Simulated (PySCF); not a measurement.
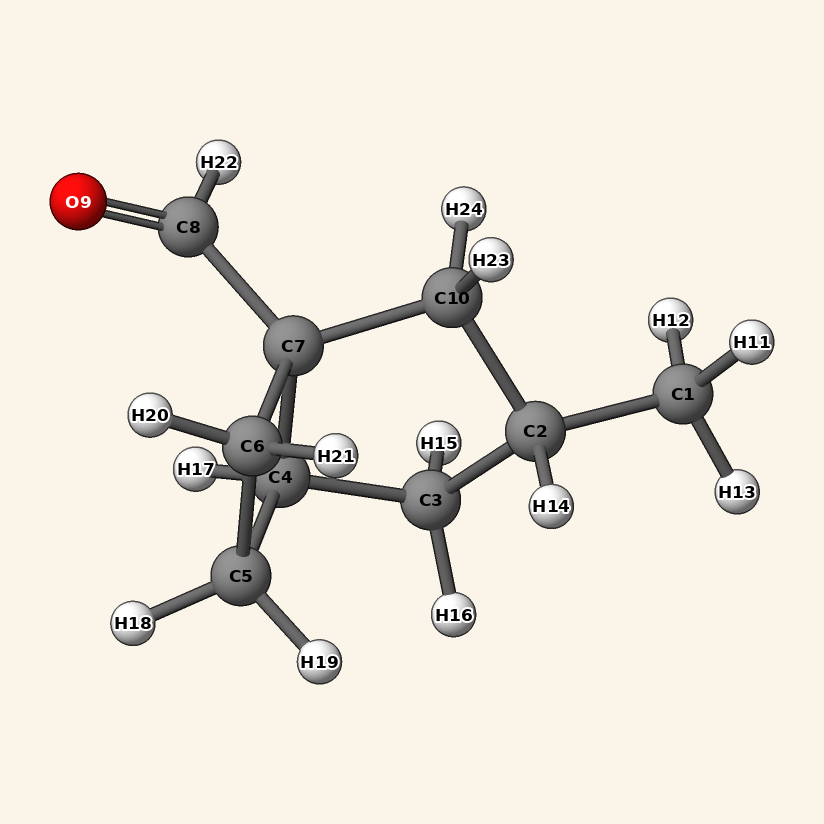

The questions are on isotropic NMR shieldings of the H atoms. The computed structure is the end point of a GFN2-xTB optimisation. No frequency run is at hand to confirm it as a minimum. Level of theory: GIAO PBE0/pcSseg-1 NMR shielding, non-relativistic, gas phase (PySCF 2.14.0).

List the isotropic NMR shieldings of the H atoms.

```csv
atom,σ (ppm)
H11,30.22
H12,30.94
H13,30.24
H14,29.15
H15,30.40
H16,30.04
H17,29.20
H18,29.74
H19,30.41
H20,28.62
H21,30.49
H22,21.99
H23,30.14
H24,30.31
```

Run time: the PBE0/pcSseg-1 NMR shielding run behind this (24 atoms in its input) needed 58 s (wall time) on one thread of Arm Neoverse V1, with a peak memory of 1.1 GiB. The host was shared, so the time is rough.
